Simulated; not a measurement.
# Fe3Mo: a trial structure relaxed

Aim: relax Fe3Mo from this start, A15 type (Pm-3n, No. 223), and see where it ends.

Program: an electronic-structure code. Level of theory: DFT r2SCAN, scalar-relativistic, plane waves, PAW. These are calculated values, not measurements.

1 further run of the same task is left out (it didn't finish).

### 1 The starting structure

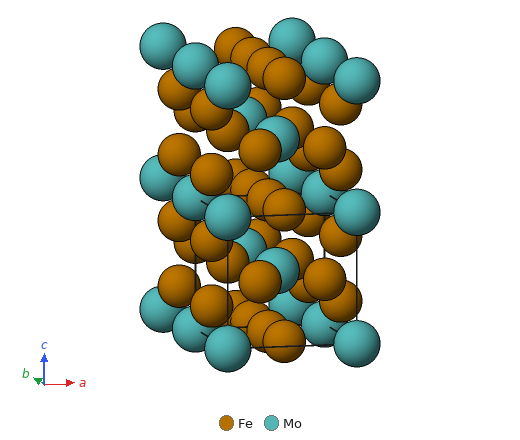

Start, viewed slightly off an axis; iron orange, molybdenum teal. 1×2×2 cells are drawn. Atoms on the faces are drawn again on the opposite ones.

Coordinates:

```cif
data_structure
_symmetry_space_group_name_H-M 'P 1'
_symmetry_Int_Tables_number 1
_cell_length_a 4.5693
_cell_length_b 4.5693
_cell_length_c 4.5693
_cell_angle_alpha 90.000
_cell_angle_beta 90.000
_cell_angle_gamma 90.000
_cell_volume 95.40
loop_
_atom_site_label
_atom_site_type_symbol
_atom_site_fract_x
_atom_site_fract_y
_atom_site_fract_z
_atom_site_occupancy
Fe1 Fe 0.00000 0.50000 0.25000 1
Fe2 Fe 0.00000 0.50000 0.75000 1
Fe3 Fe 0.25000 0.00000 0.50000 1
Fe4 Fe 0.75000 0.00000 0.50000 1
Fe5 Fe 0.50000 0.75000 0.00000 1
Fe6 Fe 0.50000 0.25000 0.00000 1
Mo1 Mo 0.00000 0.00000 0.00000 1
Mo2 Mo 0.50000 0.50000 0.50000 1
```

### 2 A first look at the start

File input.yaml:

```yaml
crystal:
  lattice:
    - [4.5693127014, 0.0, 0.0]
    - [0.0, 4.5693127014, 0.0]
    - [0.0, 0.0, 4.5693127014]
  atoms:
    - { symbol: Fe, position: [0.0, 0.5, 0.25], spin: 4.0 }
    - { symbol: Fe, position: [0.0, 0.5, 0.75], spin: 4.0 }
    - { symbol: Fe, position: [0.25, 0.0, 0.5], spin: 4.0 }
    - { symbol: Fe, position: [0.75, 0.0, 0.5], spin: 4.0 }
    - { symbol: Fe, position: [0.5, 0.75, 0.0], spin: 4.0 }
    - { symbol: Fe, position: [0.5, 0.25, 0.0], spin: 4.0 }
    - { symbol: Mo, position: [0.0, 0.0, 0.0] }
    - { symbol: Mo, position: [0.5, 0.5, 0.5] }
basis:
  ecutwfc: 500
kpoints:
  mp_grid: { grid: [4, 4, 4] }
hamiltonian:
  xc: r2scan
scf:
  occupations: { method: gaussian, width: 0.1 }
  lower_state_search: "off"
output:
  forces: true
  stress: true
  eigenvalues: true
  populations: true
magnetization:
  spin_polarized: true
```

Run with:

```bash
$ dft run input.yaml --threads 1 --pin off --max-ram 2560MiB --backend cpu --events-out ev --progress --plain --runs-dir out
```

What it wrote, cut to the lines that bear on the results:

```text
Warning: RAYON_NUM_THREADS=1 ignored (pool sized by the plan → 1); use --threads N
[...]
Pseudopotentials: kind: paw
Pseudopotential: Fe, paw, valence charge 16, recommended cutoff 500 eV (meta_gga), Fe.paw
Pseudopotential: Mo, paw, valence charge 14, recommended cutoff 500 eV (meta_gga), Mo.paw
Functional definition: r2SCAN
[...]
Crystal: 8 atoms, lattice volume = 95.401 Å³
Basis set: ecut = 500 eV, 2469 PW (Γ), exchange–correlation on 144×144×144 points (64 copies of the dense FFT grid, shifted against one another)
Bands: 89, of which v1, the nominal top of the filled ones, is band 62 counted from 1 (61 counted from 0)
Symmetry: 48 space group operations
[...]
  atom   6  Fe     0.00000000     0.00000000     0.00000000
  atom   7  Mo     0.00000000    -0.00000000    -0.00000000
  atom   8  Mo     0.00000000    -0.00000000    -0.00000000
[...]
--- Stress (GPa, compression-positive) ---
       13.887229      -0.000000      -0.000000
       -0.000000      13.887229       0.000000
        0.000000       0.000000      13.887229
  P = ⅓ Tr σ = 13.8872 GPa (138.872 kbar)
--- Band table (eV; the first three rows and the last of 20) ---
[...]
--- Löwdin populations: 8 sites ---
  site symbol       q [e]    m [muB]
     0     Fe     15.7030     2.3586
     1     Fe     15.7030     2.3586
     2     Fe     15.7030     2.3586
     3     Fe     15.7030     2.3586
     4     Fe     15.7030     2.3586
     5     Fe     15.7030     2.3586
     6     Mo     14.1942    -1.0422
     7     Mo     14.1942    -1.0422
  spilling = 0.011237 (of n_electrons = 124.000000)
```

It took 54 s on 1 thread of Arm Neoverse V1, shared host; peak memory 0.68 GiB.

Site by site:

```
atom  moment in the atom's sphere (μB)  Löwdin electrons
 Fe1                              2.31             15.70
 Fe2                              2.31             15.70
 Fe3                              2.31             15.70
 Fe4                              2.31             15.70
 Fe5                              2.31             15.70
 Fe6                              2.31             15.70
 Mo7                             -0.74             14.19
 Mo8                             -0.74             14.19
```

The Löwdin counts miss 1.39 of the 124 electrons, which the atomic orbitals do not span, so they are no charges.

Read-out: pressure 13.9 GPa, largest force 0.00 eV/Å, gap on this mesh none (metal). With stress or forces this large, a rough relaxation on a coarse mesh goes ahead of the careful one.

(Part 1 of 3 ends here.)
